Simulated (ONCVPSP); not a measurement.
Input of ONCVPSP 4.0.1:

```
# ATOM AND REFERENCE CONFIGURATION
# atsym  z   nc   nv     iexc    psfile
  Ag 47.00    8    2        4      upf
#
#   n    l    f
    1    0    2.00
    2    0    2.00
    2    1    6.00
    3    0    2.00
    3    1    6.00
    3    2   10.00
    4    0    2.00
    4    1    6.00
    4    2   10.00
    5    0    1.00
#
# PSEUDOPOTENTIAL AND OPTIMIZATION
# lmax
    2
#
#   l,   rc,      ep,       ncon, nbas, qcut
    0    2.25    0.00    4    8    2.90
    1    2.00    0.03    4    8    4.80
    2    1.85    0.00    4    9    9.10
#
# LOCAL POTENTIAL
# lloc, lpopt,  rc(5),   dvloc0
    4    5    1.65    0.00
#
# VANDERBILT-KLEINMAN-BYLANDER PROJECTORs
# l, nproj, debl
    0    2    2.30
    1    2    2.00
    2    2    3.60
#
# MODEL CORE CHARGE
# icmod, fcfact, rcfact
    1    0.25    0.00
#
# LOG DERIVATIVE ANALYSIS
# epsh1, epsh2, depsh
   -2.00    5.00    0.02
#
# OUTPUT GRID
# rlmax, drl
    6.00    0.01
#
# TEST CONFIGURATIONS
# ncnf
    4
# nvcnf
#   n    l    f
    2
    4    2   10.00
    5    0    0.00
#
    2
    4    2    9.00
    5    0    0.00
#
    2
    4    2    8.00
    5    0    0.00
#
    2
    4    2    7.00
    5    0    0.00
#
```

Launched with:
```bash
oncvpsp.x < Ag.dat > Ag.out
```

Functional and relativity: PBE, scalar-relativistic.

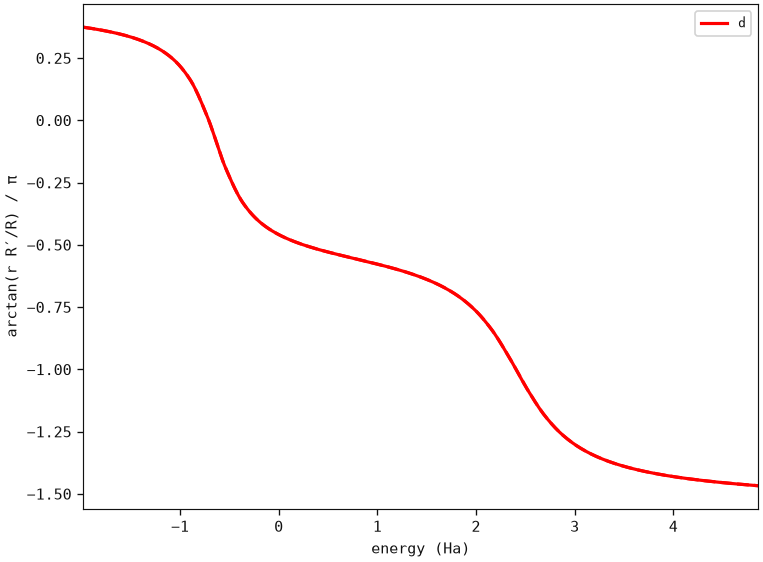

Unwrapped phase arctan(r R′/R) in units of π against energy, all-electron (solid) and pseudo (dashed); the pseudo phase is matched to the all-electron one at the reference energy. Here R(r) is the radial function.

> How far from the reference energy is each channel transferable, at a tolerance of 0.05 rad?

d: over the whole range drawn.

> Where are the poles, the energies at which the radial function vanishes at the test radius? (There the phase passes a half-integer multiple of π.)

d: all-electron at 0.3 Ha, pseudo at 0.3 Ha.

The potential isn't sound: its ghost test gives GHOST(-) flagged for p at -53.6 eV; GHOST(+) flagged for s at 16.0 eV.

Cost: the ONCVPSP run behind this took 4.1 s (wall time) on one thread (processor not recorded).
